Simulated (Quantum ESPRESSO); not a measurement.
# Electron bands of BaS

A single layer of BaS with a hexagonal cell, flat; a = 5.127 Å in the plane. These bands were taken from a PBE calculation with spin–orbit coupling by Quantum ESPRESSO (a plane-wave cutoff of 544 eV). Dots are the computed points. Zero is the top of the valence band.

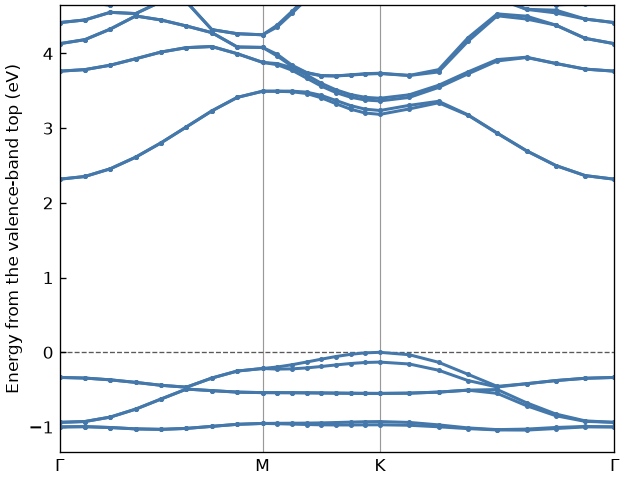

On the lines shown, the highest filled state is at K, the lowest empty one at Γ. That makes an indirect gap of 2.32 eV. Vertical transitions start at 2.65 eV, at Γ. Gaps from PBE tend to fall short of measured ones, often by a third or more.

| point | highest filled (eV) | lowest empty (eV) | difference (eV) |
| --- | --- | --- | --- |
| Γ | −0.34 | 2.32 | 2.65 |
| M | −0.22 | 3.49 | 3.71 |
| K | 0.00 | 3.18 | 3.18 |

Wall times in the study that this comes from, which may hold more runs than are used here (Quantum ESPRESSO's pw.x, PBE, spin-orbit, BaS, 2 atoms, cutoff 40 Ry), all on 4 MPI ranks of Arm Neoverse V1, shared host:

| run | k-mesh | wall time |
| --- | --- | --- |
| SCF | 9×9×1 | 35 s |
| bands at fixed density | – | 32 s |

Each time is that of one step. Some steps read the files of earlier runs, which need not all be listed here.

[This study's Quantum ESPRESSO runs used version 7.5.]
